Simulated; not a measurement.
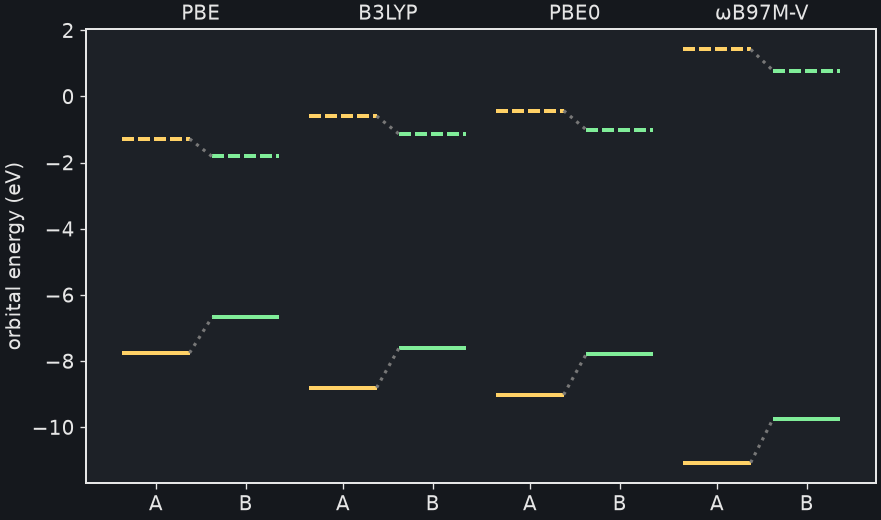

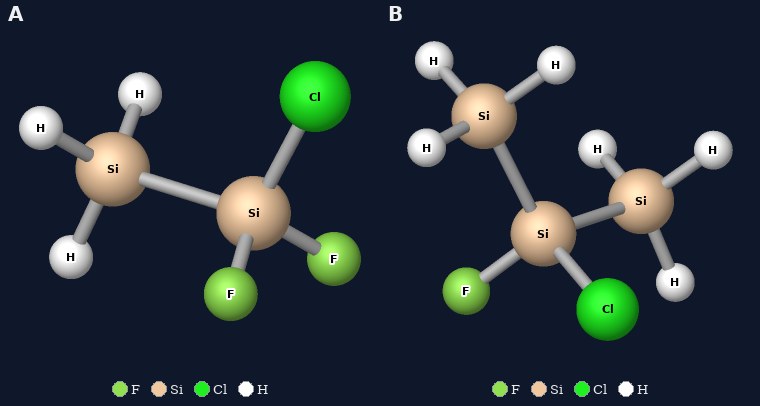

One change: A, Si₂H₃ClF₂ (SMILES F[Si](F)([SiH3])Cl), becomes B, Si₃H₆ClF (SMILES F[Si]([SiH3])([SiH3])Cl). F on Si is replaced by SiH₃. HOMO (solid) and LUMO (dashed) computed in def2-TZVPP at PBE0-D4/def2-TZVP geometries, both minima by their frequencies, gas phase. Empty levels above zero depend strongly on the basis.

**What does the change do to HOMO and LUMO?**

PBE: the HOMO rises by 1.08 eV, the LUMO falls by 0.53 eV, and the separation goes from 6.47 to 4.86 eV. B3LYP: the HOMO rises by 1.20 eV, the LUMO falls by 0.55 eV, and the separation goes from 8.22 to 6.47 eV. PBE0: the HOMO rises by 1.22 eV, the LUMO falls by 0.57 eV, and the separation goes from 8.59 to 6.80 eV. ωB97M-V: the HOMO rises by 1.33 eV, the LUMO falls by 0.64 eV, and the separation goes from 12.50 to 10.53 eV.

**Do the functionals agree on the effect?**

They agree on the direction for both levels; the HOMO shift lies between 1.08 and 1.33 eV and the LUMO shift between −0.64 and −0.53 eV, while the separations themselves differ by up to 6.0 eV between functionals.
